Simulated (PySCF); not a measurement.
# C4H2F3N2−: NMR shifts and electronic excitations in gas and solvents, part 2 of 2

PySCF 2.14.0. Atoms count from 0. The steps go on from the part before.

## 5. Excited states and response: CAM-B3LYP/def2-SVPD

The job: settings as JSON, then the geometry in Å.

```
{"job": {"kind": "uv", "xc": "CAM-B3LYP", "basis": "def2-SVPD", "dynamic": true, "nstates": 6, "ntriplets": 0}, "charge": -1, "multiplicity": 1}
F      2.331745     0.949172     0.830025
C      1.794015     0.136977    -0.104144
F      2.416749    -1.058046     0.081062
F      2.229706     0.582662    -1.293685
C      0.314995     0.060720    -0.026306
N     -0.450896     0.025826    -1.128256
C     -1.693537    -0.101006    -0.608798
C     -1.607214    -0.145769     0.786870
N     -0.310674    -0.042533     1.157214
H     -2.582571    -0.148665    -1.245672
H     -2.411742    -0.240616     1.523262
```

Method: TDDFT CAM-B3LYP/def2-SVPD, vertical, gas phase, core orbitals frozen in the response.

Output:

```text
coarse grid: 10968 points
cycle   1  E = -561.8735796935  dE =  1.766e+00  |g| = 9.752e-01  |ddm| = 5.168e+00
cycle   2  E = -561.8031447868  dE =  7.043e-02  |g| = 1.248e+00  |ddm| = 4.494e+00
cycle   3  E = -562.0658220415  dE = -2.627e-01  |g| = 6.050e-02  |ddm| = 2.198e+00
cycle   4  E = -562.0664424156  dE = -6.204e-04  |g| = 4.043e-02  |ddm| = 1.627e-01
cycle   5  E = -562.0668033993  dE = -3.610e-04  |g| = 1.009e-02  |ddm| = 1.109e-01
cycle   6  E = -562.0668274476  dE = -2.405e-05  |g| = 3.870e-03  |ddm| = 2.341e-02
cycle   7  E = -562.0668316697  dE = -4.222e-06  |g| = 1.094e-03  |ddm| = 1.060e-02
final grid: 112376 points
cycle   8  E = -562.1460070401  dE = -3.113e-05  |g| = 4.803e-03  |ddm| = 7.391e-02
cycle   9  E = -562.1460062361  dE =  8.040e-07  |g| = 5.537e-03  |ddm| = 1.661e-02
cycle  10  E = -562.1460111970  dE = -4.961e-06  |g| = 2.851e-04  |ddm| = 7.983e-03
cycle  11  E = -562.1460112098  dE = -1.280e-08  |g| = 2.180e-04  |ddm| = 7.732e-04
cycle  12  E = -562.1460112206  dE = -1.079e-08  |g| = 3.553e-05  |ddm| = 5.073e-04
cycle  13  E = -562.1460112210  dE = -3.412e-10  |g| = 1.530e-05  |ddm| = 1.501e-04
converged SCF energy = -562.1460112210

Static polarisability (au): isotropic 68.502, principal 49.305 69.328 86.874

Singlet excitations
state   eV       nm        f      main configurations
  1   5.3108    233.5   0.01558   H->L 0.63, H->L+1 0.35
  2   6.0838    203.8   0.02914   H->L+1 0.57, H->L 0.29
  3   6.2213    199.3   0.00965   H->L+2 0.90
  4   6.2400    198.7   0.19764   H->L+3 0.64, H->L+5 0.17
  5   6.5681    188.8   0.00027   H-2->L+3 0.50, H-2->L+5 0.26, H-1->L 0.12
  6   6.6072    187.7   0.00000   H-1->L 0.58, H-1->L+1 0.19, H-2->L+3 0.10
```

It took 1.7 min on 1 thread, shared host.

The orbitals next to the gap, with their largest atomic shares:

```tsv
orbital	eV	atoms
HOMO−3	-5.11	N8 28 %, N5 28 %, C7 14 %
HOMO−2	-4.24	N5 40 %, N8 40 %, C4 7 %
HOMO−1	-4.02	N8 32 %, N5 32 %, C7 13 %
HOMO	-2.86	C6 25 %, C7 24 %, C4 23 %
LUMO	5.21	C1 20 %, C7 12 %, F2 12 %
LUMO+1	5.52	C6 17 %, C7 16 %, H9 14 %
LUMO+2	6.11	H10 24 %, H9 24 %, C7 20 %
```

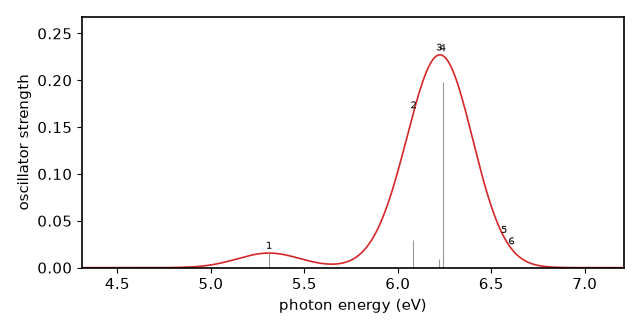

Absorption spectrum from the 6 singlet states computed; above the last one it falls off for lack of states. Lines are broadened to a width of 0.40 eV (Gaussian).

Ground-state properties from the same run:

```tsv
property	computed
polarisability (Å³)	10.15
HOMO–LUMO gap (eV)	8.07
−ε(HOMO) (eV)	2.86
C6 with itself (au)	1999
```

## 6. TDDFT and polarisability: CAM-B3LYP/def2-SVPD in dichloromethane

The job, as its differences from that of step 5:

```diff
@@ -1,2 +1,2 @@
-{"job": {"kind": "uv", "xc": "CAM-B3LYP", "basis": "def2-SVPD", "dynamic": true, "nstates": 6, "ntriplets": 0}, "charge": -1, "multiplicity": 1}
+{"job": {"kind": "uv", "xc": "CAM-B3LYP", "basis": "def2-SVPD", "solvent": "dichloromethane", "nstates": 6, "ntriplets": 0}, "charge": -1, "multiplicity": 1}
 F      2.331745     0.949172     0.830025
```

Level: TDDFT CAM-B3LYP/def2-SVPD, vertical, IEF-PCM dichloromethane (non-equilibrium linear response), core orbitals frozen in the response.

Output:

```text
coarse grid: 10968 points
cycle   1  E = -561.9557590966  dE =  1.684e+00  |g| = 9.702e-01  |ddm| = 5.170e+00
cycle   2  E = -561.8882429083  dE =  6.752e-02  |g| = 1.235e+00  |ddm| = 3.694e+00
cycle   3  E = -562.1439992666  dE = -2.558e-01  |g| = 5.619e-02  |ddm| = 1.847e+00
cycle   4  E = -562.1445865566  dE = -5.873e-04  |g| = 3.358e-02  |ddm| = 1.307e-01
cycle   5  E = -562.1448279145  dE = -2.414e-04  |g| = 7.705e-03  |ddm| = 9.567e-02
cycle   6  E = -562.1448427333  dE = -1.482e-05  |g| = 3.004e-03  |ddm| = 1.714e-02
cycle   7  E = -562.1448452283  dE = -2.495e-06  |g| = 9.207e-04  |ddm| = 1.148e-02
final grid: 112376 points
cycle   8  E = -562.2239612106  dE = -3.146e-05  |g| = 4.727e-03  |ddm| = 7.288e-02
cycle   9  E = -562.2239606008  dE =  6.098e-07  |g| = 5.373e-03  |ddm| = 1.409e-02
cycle  10  E = -562.2239652089  dE = -4.608e-06  |g| = 2.758e-04  |ddm| = 6.724e-03
cycle  11  E = -562.2239652224  dE = -1.352e-08  |g| = 2.000e-04  |ddm| = 7.717e-04
cycle  12  E = -562.2239652315  dE = -9.135e-09  |g| = 2.977e-05  |ddm| = 4.114e-04
cycle  13  E = -562.2239652318  dE = -2.391e-10  |g| = 1.346e-05  |ddm| = 1.257e-04
converged SCF energy = -562.2239652318

Static polarisability (au): isotropic 86.413, principal 61.996 91.289 105.953

Singlet excitations
state   eV       nm        f      main configurations
  1   5.9557    208.2   0.02286   H->L 0.70, H->L+1 0.19
  2   6.1521    201.5   0.26591   H->L+2 0.79, H->L+1 0.13
  3   6.7596    183.4   0.00023   H-2->L+2 0.85
  4   6.7909    182.6   0.03725   H->L+1 0.60, H->L 0.17, H->L+7 0.12
  5   6.8860    180.1   0.03581   H->L+5 0.65, H-1->L+2 0.24
  6   7.0718    175.3   0.00006   H->L+3 0.86, H->L+4 0.08
```

Run time: 81 s. Hardware: 1 thread, shared host.

This run: HOMO -6.78 eV, LUMO 2.01 eV; lowest singlet 5.96 eV.

## 7. Excited states and response: CAM-B3LYP/def2-SVPD in tetrahydrofuran

The job, as its differences from that of step 6:

```diff
@@ -1,2 +1,2 @@
-{"job": {"kind": "uv", "xc": "CAM-B3LYP", "basis": "def2-SVPD", "solvent": "dichloromethane", "nstates": 6, "ntriplets": 0}, "charge": -1, "multiplicity": 1}
+{"job": {"kind": "uv", "xc": "CAM-B3LYP", "basis": "def2-SVPD", "solvent": "tetrahydrofuran", "nstates": 6, "ntriplets": 0}, "charge": -1, "multiplicity": 1}
 F      2.331745     0.949172     0.830025
```

Method: TDDFT CAM-B3LYP/def2-SVPD, vertical, IEF-PCM tetrahydrofuran (non-equilibrium linear response), core orbitals frozen in the response.

Output:

```text
coarse grid: 10968 points
cycle   1  E = -561.9535089435  dE =  1.686e+00  |g| = 9.704e-01  |ddm| = 5.170e+00
cycle   2  E = -561.8857851820  dE =  6.772e-02  |g| = 1.236e+00  |ddm| = 3.712e+00
cycle   3  E = -562.1418318445  dE = -2.560e-01  |g| = 5.631e-02  |ddm| = 1.854e+00
cycle   4  E = -562.1424193407  dE = -5.875e-04  |g| = 3.378e-02  |ddm| = 1.315e-01
cycle   5  E = -562.1426638832  dE = -2.445e-04  |g| = 7.777e-03  |ddm| = 9.586e-02
cycle   6  E = -562.1426789295  dE = -1.505e-05  |g| = 3.032e-03  |ddm| = 1.722e-02
cycle   7  E = -562.1426814732  dE = -2.544e-06  |g| = 9.235e-04  |ddm| = 1.135e-02
final grid: 112376 points
cycle   8  E = -562.2217999581  dE = -3.145e-05  |g| = 4.732e-03  |ddm| = 7.285e-02
cycle   9  E = -562.2217993406  dE =  6.175e-07  |g| = 5.381e-03  |ddm| = 1.418e-02
cycle  10  E = -562.2218039646  dE = -4.624e-06  |g| = 2.761e-04  |ddm| = 6.759e-03
cycle  11  E = -562.2218039781  dE = -1.349e-08  |g| = 2.005e-04  |ddm| = 7.727e-04
cycle  12  E = -562.2218039873  dE = -9.185e-09  |g| = 2.990e-05  |ddm| = 4.133e-04
cycle  13  E = -562.2218039875  dE = -2.411e-10  |g| = 1.351e-05  |ddm| = 1.270e-04
converged SCF energy = -562.2218039875

Static polarisability (au): isotropic 85.559, principal 61.279 90.210 105.187

Singlet excitations
state   eV       nm        f      main configurations
  1   5.9437    208.6   0.02098   H->L 0.70, H->L+1 0.22
  2   6.1555    201.4   0.26615   H->L+2 0.84, H->L+1 0.08
  3   6.7524    183.6   0.00027   H-2->L+2 0.88
  4   6.7697    183.1   0.03617   H->L+1 0.62, H->L 0.18, H->L+7 0.12
  5   6.8836    180.1   0.03528   H->L+5 0.66, H-1->L+2 0.25
  6   7.0489    175.9   0.00005   H->L+3 0.86
```

Run time: 79 s. Hardware: 1 thread, shared host.

Key values: HOMO -6.67 eV, LUMO 2.10 eV; lowest singlet 5.94 eV.

## 8. Comparing the runs: NMR shifts

Shifts (ppm), means over like atoms, with basis size and wall time:

```tsv
run	C4	C6	C1	H9	F0	N5	functions	time
PBE0/pcSseg-1 in dichloromethane	146.3	132.3	131.3	7.06	-72.0	290.5	163	52 s
PBE0/pcSseg-1 in tetrahydrofuran	146.3	132.1	131.3	7.04	-72.2	290.8	163	45 s
```

The continuum's effect on the ground state:

```tsv
solvent	ε	polarisation energy (Eh)
tetrahydrofuran	7.43	-0.0795
dichloromethane	8.93	-0.0818
```

## 9. Run by run: electronic excitations

Excitations and ground-state properties, with basis size and wall time:

```tsv
run	lowest singlet (eV)	brightest (eV)	f	gap (eV)	α (Å³)	functions	time
CAM-B3LYP/def2-SVPD	5.31	6.24	0.198	8.07	10.15	205	1.7 min
CAM-B3LYP/def2-SVPD in dichloromethane	5.96	6.15	0.266	8.79	12.81	205	81 s
CAM-B3LYP/def2-SVPD in tetrahydrofuran	5.94	6.16	0.266	8.77	12.68	205	79 s
```

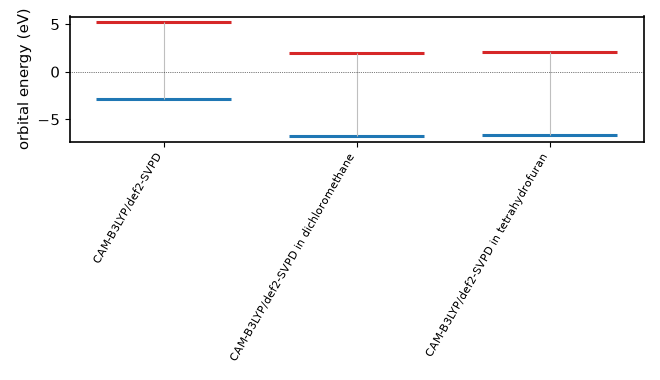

HOMO (blue) and LUMO (red) run by run.

The continuum's effect on the ground state:

```tsv
solvent	ε	polarisation energy (Eh)
tetrahydrofuran	7.43	-0.0777
dichloromethane	8.93	-0.0800
```

## 10. Summary of results

This closing draws on all 2 parts.

```
                                                                                  quantity                        value
                                                                               point group                           C1
                                                      rotational constants (main isotopes)         3.60, 1.27, 1.12 GHz
  13C shifts against TMS (PBE0/pcSseg-1, dichloromethane, means over atoms taken as alike)      146.3, 132.3, 131.3 ppm
   1H shifts against TMS (PBE0/pcSseg-1, dichloromethane, means over atoms taken as alike)                     7.06 ppm
19F shifts against CFCl3 (PBE0/pcSseg-1, dichloromethane, means over atoms taken as alike)                    -72.0 ppm
  15N shifts against NH3 (PBE0/pcSseg-1, dichloromethane, means over atoms taken as alike)                    290.5 ppm
                                                      lowest singlet (CAM-B3LYP/def2-SVPD)  5.31 eV (233 nm), f = 0.016
                                                  brightest single state of those computed  state 4, 6.24 eV, f = 0.198
                                                                  range of the shift of N5           290.5 to 290.8 ppm
                                                               range of the lowest singlet              5.31 to 5.96 eV
```

What this shows: Relaxing lowered the energy by 0.045 eV in 6 steps; the close pair that moved most is C6–C7, from 1.379 to 1.399 Å. At PBE0/pcSseg-1: The largest span, 467 ppm, is at N5, N8, where the paramagnetic term is -354 ppm. NICS(1)zz of -34 ppm above the planar ring from C4 marks a diatropic (aromatic) ring current. The first singlet state (HOMO→LUMO 0.63, HOMO→LUMO+1 0.35) lies at 5.31 eV and is weak; of the 6 states computed, the strongest absorption comes from state 4 at 6.24 eV. The lowest singlet lies above −ε(HOMO); no detachment energy was computed, so the anion's states may not be bound. Across the 2 runs the shift of N5 (with its like atoms) moves most, between 290.5 (PBE0/pcSseg-1 in dichloromethane) and 290.8 ppm (PBE0/pcSseg-1 in tetrahydrofuran). The continuum holds electrostatics alone: no hydrogen bonds to the solvent, and the gas-phase geometry is kept. The lowest singlet runs from 5.31 eV (CAM-B3LYP/def2-SVPD) to 5.96 eV (CAM-B3LYP/def2-SVPD in dichloromethane), while the orbital gap spans 8.07 to 8.79 eV. The lowest state need not be the same one in every run.
